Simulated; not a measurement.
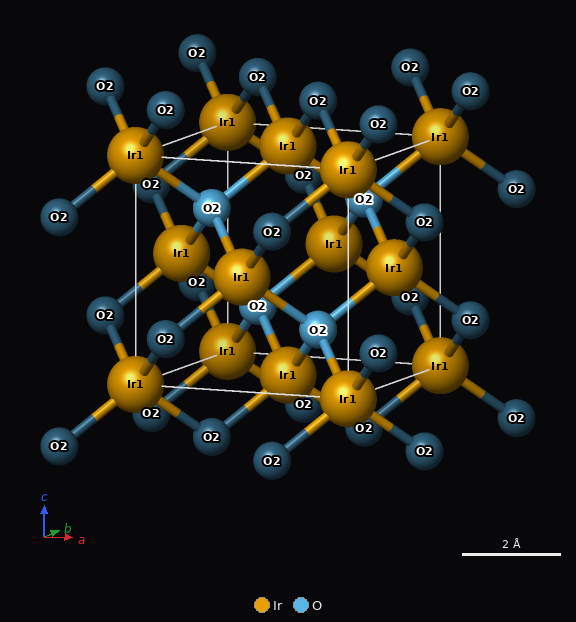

*The structure (ball-and-stick view of the cell 4 times as large as that of the calculation, set on its symmetry axes, seen slightly off an axis; neighbours outside the cell are drawn fainter; atoms are numbered from 1 in the order of the input).*

## IrO: single-point calculation

- system: IrO (2 atoms in the cell)
- method: DFT PBE+U, scalar-relativistic, plane waves, PAW, Ueff = 2 eV on Ir d

The structure was built on a prototype by a generator; it need not be a known phase. The run did not end well. It belongs to a series of runs on one base structure; here: large parallel starting moments. Figures and captions count atoms from 1; the log counts them from 0 in places.

Input file
```yaml
crystal:
  lattice:
    - [0.0, 2.3847436053, 2.3847436053]
    - [2.3847436053, 0.0, 2.3847436053]
    - [2.3847436053, 2.3847436053, 0.0]
  atoms:
    - { symbol: Ir, position: [0.0, 0.0, 0.0], spin: 2.5 }
    - { symbol: O, position: [0.25, 0.25, 0.25] }
basis:
  ecutwfc: 420
kpoints:
  mp_grid: { grid: [16, 16, 16] }
hamiltonian:
  xc: pbe
  hubbard: { sites: [{ species: Ir, l: d, u_eff: 2.0 }] }
scf:
  occupations: { method: gaussian, width: 0.05 }
output:
  forces: true
  stress: true
  eigenvalues: true
  populations: true
magnetization:
  spin_polarized: true
```

Machine: 1 thread of AMD EPYC (Zen 3), 64 GiB of memory available, shared host.

Command:
```bash
dft run input.yaml --threads 1 --pin off --max-ram 2560MiB --backend cpu --events-out ev --progress --plain --runs-dir out
```

What the program printed
```
Ir: projections on atomic orbitals take those of the free atom [Kr 4d10 4f14] 5s2 5p6 5d7 6s2, of charge +0.00 (hamiltonian.pseudopotentials.projection_atoms); the dataset's partial waves leave at most 8.4e-5 of an orbital's norm unspanned inside its sphere
O: projections on atomic orbitals take those of the free atom [He] 2s2 2p4, of charge +0.00 (hamiltonian.pseudopotentials.projection_atoms); the dataset's partial waves leave at most 1.9e-8 of an orbital's norm unspanned inside its sphere
Engine: dft, x86_64-unknown-linux-gnu
Pseudopotentials: kind: paw
Pseudopotential: Ir, paw, valence charge 17, recommended cutoff 420 eV (normal), Ir.paw
Pseudopotential: O, paw, valence charge 6, recommended cutoff 420 eV (normal), O.paw
Functional definition: PBE
  parameter kappa = 0.804
  parameter beta = 0.06672455060314922
  exchange = pbe_x(kappa = kappa, mu = beta*pi^2/3)
  correlation = pbe_c(beta = beta)
Crystal: 2 atoms, lattice volume = 27.124 Å³
Basis set: ecut = 420 eV, 531 PW (Γ), exchange–correlation on 48×48×48 points (8 copies of the dense FFT grid, shifted against one another)
Bands: 17, of which v1, the nominal top of the filled ones, is band 12 counted from 1 (11 counted from 0)
Symmetry: 24 space group operations
Space group: F-43m (ITA 216), of the structure as read, at distance tolerance 3.0e-5 Å
Magnetic group: BNS 216.74 (UNI 1576), of the structure as read, at distance tolerance 3.0e-5 Å
k-points: 145 of 4096 (time reversal used)
Non-local potential: Ir, projectors of the file, l = 0: 3, l = 1: 2, l = 2: 2, l = 3: 1
Non-local potential: O, projectors of the file, l = 0: 2, l = 1: 2, l = 2: 1
PAW form: soft (Blöchl's): semilocal exchange-correlation on the pseudo side does not see the compensation charge
PAW one-centre angular grid: Ir, 590 points (default); XC on 64 Gauss nodes
PAW one-centre angular grid: O, 110 points (default); XC on 64 Gauss nodes
Initial density: superposition of atomic densities (chi_scale 0.1, normalization cell, long waves kept (reshape's long-wave potential 0.00 eV rms))
Starting moments: Σ|m| = 2.5 μB on 1 of 2 sites
Initial wavefunctions: pseudopotential atomic-orbital guess
Functional: x = pbe(κ = 0.804, μ = 0.2195149727645171), c = pbe(β = 0.06672455060314922)
SCF iter   1: F=—  HF=-12497.254206 eV  |F-HF|=—  |Δ(HF+E_count)|=         —  Δρ=1.16e-1 (↑5.32e-2 ↓1.16e-1)  dr2=4.03e0  dr2_m=1.10e0  M=1.397 μB ∫|m|=1.397 μB  β_m=0.30  ethr=3.10e-3  ⟨swp⟩=5.2  Hψ=21840  notcnv=0
preconditioner: auto → Kerker (q_TF=auto, 2.654 Å⁻¹)  [metal: Δε(μ)=0.010 eV  Ē_g=13.533 eV  σ=0.050 eV  W_gap=0.11  n_scr=14 (ndim 8)  ℏωp=27.6 eV  f_vac=0.000  D(μ)=1.70/eV (n_scr^D=14)]
spin=Collinear: Kerker preconditioning applied to the charge; magnetization (m = ρ↑ − ρ↓) channel mixes plain (no charge-response kernel on spin).
SCF iter   2: F=—  HF=-12496.936667 eV  |F-HF|=—  |Δ(HF+E_count)|=   3.18e-1  Δρ=6.79e-2 (↑3.65e-2 ↓6.79e-2)  dr2=5.59e-1  dr2_m=5.58e-1  M=1.380 μB ∫|m|=1.380 μB  β_m=0.30  ethr=3.10e-3  ⟨swp⟩=2.4  Hψ=9505  notcnv=0  defer=359
SCF iter   3: F=—  HF=-12497.050455 eV  |F-HF|=—  |Δ(HF+E_count)|=   1.14e-1  Δρ=4.28e-2 (↑3.33e-2 ↓4.28e-2)  dr2=9.27e-2  dr2_m=3.07e-1  M=1.319 μB ∫|m|=1.321 μB  β_m=0.30  ethr=2.43e-3  ⟨swp⟩=2.3  Hψ=6540  notcnv=0  defer=359
SCF iter   4: F=—  HF=-12497.163101 eV  |F-HF|=—  |Δ(HF+E_count)|=   1.13e-1  Δρ=2.78e-2 (↑2.78e-2 ↓2.64e-2)  dr2=7.75e-3  dr2_m=1.78e-1  M=1.239 μB ∫|m|=1.245 μB  β_m=0.30  ethr=4.03e-4  ⟨swp⟩=2.8  Hψ=9685  notcnv=0  defer=357
SCF iter   5: F=—  HF=-12497.226814 eV  |F-HF|=—  |Δ(HF+E_count)|=   6.37e-2  Δρ=2.06e-2 (↑2.06e-2 ↓1.93e-2)  dr2=3.42e-3  dr2_m=9.74e-2  M=1.209 μB ∫|m|=1.218 μB  β_m=0.30  ethr=3.37e-5  ⟨swp⟩=1.9  Hψ=6569  notcnv=0  defer=337
SCF iter   6: F=—  HF=-12497.261398 eV  |F-HF|=—  |Δ(HF+E_count)|=   3.46e-2  Δρ=1.48e-2 (↑1.42e-2 ↓1.48e-2)  dr2=5.11e-4  dr2_m=5.19e-2  M=1.194 μB ∫|m|=1.204 μB  β_m=0.30  ethr=1.49e-5  ⟨swp⟩=2.4  Hψ=8437  notcnv=0  defer=337
SCF iter   7: F=—  HF=-12497.279918 eV  |F-HF|=—  |Δ(HF+E_count)|=   1.85e-2  Δρ=1.12e-2 (↑1.12e-2 ↓1.06e-2)  dr2=6.31e-4  dr2_m=2.93e-2  M=1.169 μB ∫|m|=1.182 μB  β_m=0.30  ethr=2.22e-6  ⟨swp⟩=2.5  Hψ=8519  notcnv=0  defer=336
Mixer restart at iter 7: flushing history
spin-set hold released at iteration 7 (site moments contracting): the magnetisation degrees of freedom join the quasi-Newton model from the next iteration; the mixer history was flushed
SCF iter   8: F=—  HF=-12497.290041 eV  |F-HF|=—  |Δ(HF+E_count)|=   1.01e-2  Δρ=8.45e-3 (↑8.45e-3 ↓7.98e-3)  dr2=4.28e-4  dr2_m=1.67e-2  M=1.149 μB ∫|m|=1.164 μB  β_m=0.65  ethr=2.22e-6  ⟨swp⟩=1.9  Hψ=5977  notcnv=0  defer=336
SCF iter   9: F=—  HF=-12497.303018 eV  |F-HF|=—  |Δ(HF+E_count)|=   1.30e-2  Δρ=7.01e-4 (↑7.01e-4 ↓5.81e-4)  dr2=9.56e-5  dr2_m=7.60e-5  M=1.090 μB ∫|m|=1.113 μB  β_m=0.80  ethr=1.86e-6  ⟨swp⟩=2.0  Hψ=8633  notcnv=0  defer=336
SCF iter  10: F=—  HF=-12497.303141 eV  |F-HF|=—  |Δ(HF+E_count)|=   1.23e-4  Δρ=3.72e-4 (↑3.52e-4 ↓3.72e-4)  dr2=1.10e-4  dr2_m=8.09e-6  M=1.088 μB ∫|m|=1.110 μB  β_m=0.77  ethr=4.16e-7  ⟨swp⟩=2.1  Hψ=7559  notcnv=0  defer=332
SCF iter  11: F=—  HF=-12497.303136 eV  |F-HF|=—  |Δ(HF+E_count)|=   4.91e-6  Δρ=1.30e-4 (↑1.30e-4 ↓1.14e-4)  dr2=1.00e-5  dr2_m=1.45e-6  M=1.087 μB ∫|m|=1.109 μB  β_m=0.89  ethr=4.16e-7  ⟨swp⟩=2.3  Hψ=6139  notcnv=0  defer=332
SCF iter  12: F=—  HF=-12497.303138 eV  |F-HF|=—  |Δ(HF+E_count)|=   1.77e-6  Δρ=3.31e-5 (↑3.31e-5 ↓3.10e-5)  dr2=1.02e-6  dr2_m=9.34e-8  M=1.087 μB ∫|m|=1.109 μB  β_m=0.94  ethr=4.35e-8  ⟨swp⟩=2.1  Hψ=6419  notcnv=0  defer=332
iter 13 did not close the SCF: its close was put off for a magnetic moment that had not settled (scf_convergence_deferred on its scf_iter line)
SCF iter  13: F=-12497.303138 eV  HF=-12497.303138 eV  |F-HF|=1.30e-8  |Δ(HF+E_count)|=   1.05e-7  Δρ=7.46e-6 (↑7.46e-6 ↓6.89e-6)  dr2=5.89e-8  dr2_m=2.93e-9  M=1.087 μB ∫|m|=1.109 μB  β_m=0.97  ethr=4.35e-10  ⟨swp⟩=6.0  Hψ=19737  notcnv=0
SCF iter  14: F=-12497.303138 eV  HF=-12497.303138 eV  |F-HF|=2.17e-9  |Δ(HF+E_count)|=   1.57e-8  Δρ=2.38e-6 (↑2.28e-6 ↓2.38e-6)  dr2=4.63e-9  dr2_m=5.94e-10  M=1.087 μB ∫|m|=1.109 μB  ethr=2.56e-10  ⟨swp⟩=2.0  Hψ=13821  notcnv=0
SCF 1 converged in 14 iterations: F = -12497.303138 eV  dr2 = 4.63e-9
  greatest PAW one-centre occupation: 1.001 electrons in one spin orbital (limit 2), on the Ir atom at site 0 (counted from 0), in its partial waves of l = 1
Symmetry: 6 space group operations
k-points: 417 of 4096 (time reversal used)
Initial density: read from a saved state, or passed on in memory by an earlier SCF of this step, an earlier step, the calling program or the single point that the run made first
Starting moments: Σ|m| = 2.5 μB on 1 of 2 sites; this step starts from the density that it was given
SCF iter   1: F=—  HF=-12496.362590 eV  |F-HF|=—  |Δ(HF+E_count)|=         —  Δρ=2.91e-2 (↑2.91e-2 ↓2.14e-2)  dr2=8.28e-2  dr2_m=1.40e-1  M=1.057 μB ∫|m|=1.128 μB  ethr=4.35e-6  ⟨swp⟩=1.0  Hψ=101190  notcnv=0
preconditioner: auto → Kerker (q_TF=auto, 2.654 Å⁻¹)  [metal: Δε(μ)=0.004 eV  Ē_g=13.647 eV  σ=0.050 eV  W_gap=0.04  n_scr=14 (ndim 8)  ℏωp=27.6 eV  f_vac=0.008  D(μ)=1.15/eV (n_scr^D=14)]
spin=Collinear: Kerker preconditioning applied to the charge; magnetization (m = ρ↑ − ρ↓) channel mixes plain (no charge-response kernel on spin).
SCF iter   2: F=—  HF=-12497.303382 eV  |F-HF|=—  |Δ(HF+E_count)|=         —  Δρ=1.90e-3 (↑1.04e-3 ↓1.90e-3)  dr2=2.05e-3  dr2_m=1.71e-4  M=1.093 μB ∫|m|=1.115 μB  ethr=4.35e-6  ⟨swp⟩=1.0  Hψ=69787  notcnv=0
SCF iter   3: F=—  HF=-12497.303138 eV  |F-HF|=—  |Δ(HF+E_count)|=   2.45e-4  Δρ=9.58e-5 (↑9.24e-5 ↓9.58e-5)  dr2=6.71e-6  dr2_m=5.06e-7  M=1.087 μB ∫|m|=1.109 μB  ethr=4.35e-6  ⟨swp⟩=1.0  Hψ=32067  notcnv=0
SCF iter   4: F=—  HF=-12497.303138 eV  |F-HF|=—  |Δ(HF+E_count)|=   2.53e-7  Δρ=5.94e-6 (↑4.87e-6 ↓5.94e-6)  dr2=7.14e-9  dr2_m=3.83e-9  M=1.087 μB ∫|m|=1.109 μB  ethr=4.35e-10  ⟨swp⟩=2.0  Hψ=40799  notcnv=0
SCF iter   5: F=-12497.303138 eV  HF=-12497.303138 eV  |F-HF|=1.00e-10  |Δ(HF+E_count)|=   7.53e-9  Δρ=7.50e-7 (↑7.50e-7 ↓5.31e-7)  dr2=1.73e-10  dr2_m=3.43e-11  M=1.087 μB ∫|m|=1.109 μB  ethr=3.10e-11  ⟨swp⟩=1.0  Hψ=40395  notcnv=0
SCF iter   6: F=-12497.303138 eV  HF=-12497.303138 eV  |F-HF|=9.64e-11  |Δ(HF+E_count)|=  1.82e-12  Δρ=7.49e-7 (↑7.49e-7 ↓5.32e-7)  dr2=1.72e-10  dr2_m=3.48e-11  M=1.087 μB ∫|m|=1.109 μB  ethr=1.00e-12  ⟨swp⟩=1.0  Hψ=45933  notcnv=0
SCF 2 converged in 6 iterations: F = -12497.303138 eV  dr2 = 1.72e-10
an SCF from another whole filling of 1 corrected shell (3 electrons), with 18 of the crystal's symmetry operations given up (417 k-points in place of 145), reached no lower state that the run goes on to. This is no proof of a minimum. Whole fillings of corrected shells: 1 of 1 tried, 0 with no close
Bands: 18, of which v1, the nominal top of the filled ones, is band 12 counted from 1 (11 counted from 0)
Symmetry: 1 space group operations
k-points: 2052 of 4096 (time reversal used)
Starting moments: Σ|m| = 4 μB on 1 of 2 sites
SCF iter   1: F=—  HF=-12496.628235 eV  |F-HF|=—  |Δ(HF+E_count)|=         —  Δρ=9.72e-2 (↑3.90e-2 ↓9.72e-2)  dr2=3.33e0  dr2_m=5.60e-1  M=1.661 μB ∫|m|=1.661 μB  β_m=0.30  ethr=3.10e-3  ⟨swp⟩=5.1  Hψ=326369  notcnv=0
preconditioner: auto → Kerker (q_TF=auto, 2.654 Å⁻¹)  [metal: Δε(μ)=0.004 eV  Ē_g=15.006 eV  σ=0.050 eV  W_gap=0.04  n_scr=14 (ndim 8)  ℏωp=27.6 eV  f_vac=0.000  D(μ)=1.73/eV (n_scr^D=14)]
spin=Collinear: Kerker preconditioning applied to the charge; magnetization (m = ρ↑ − ρ↓) channel mixes plain (no charge-response kernel on spin).
SCF iter   2: F=—  HF=-12496.650411 eV  |F-HF|=—  |Δ(HF+E_count)|=   2.22e-2  Δρ=5.95e-2 (↑2.30e-2 ↓5.95e-2)  dr2=6.00e-1  dr2_m=3.14e-1  M=1.598 μB ∫|m|=1.598 μB  β_m=0.48  ethr=3.10e-3  ⟨swp⟩=2.3  Hψ=136038  notcnv=0  defer=7444
SCF iter   3: F=—  HF=-12497.156256 eV  |F-HF|=—  |Δ(HF+E_count)|=   5.06e-1  Δρ=2.47e-2 (↑1.69e-2 ↓2.47e-2)  dr2=3.71e-2  dr2_m=8.65e-2  M=1.357 μB ∫|m|=1.361 μB  β_m=0.64  ethr=2.61e-3  ⟨swp⟩=2.3  Hψ=100663  notcnv=0  defer=7444
```

Outcome

| quantity | value |
| --- | --- |
| outcome | stopped at the time limit |
| space group (tolerance 0.01 Å) | F-43m (216) |
| wall time | 6 min |
| peak memory | 2.1 GiB |

The run was cut off by its time limit, so the output is incomplete. The electronic state found may not be the lowest one.
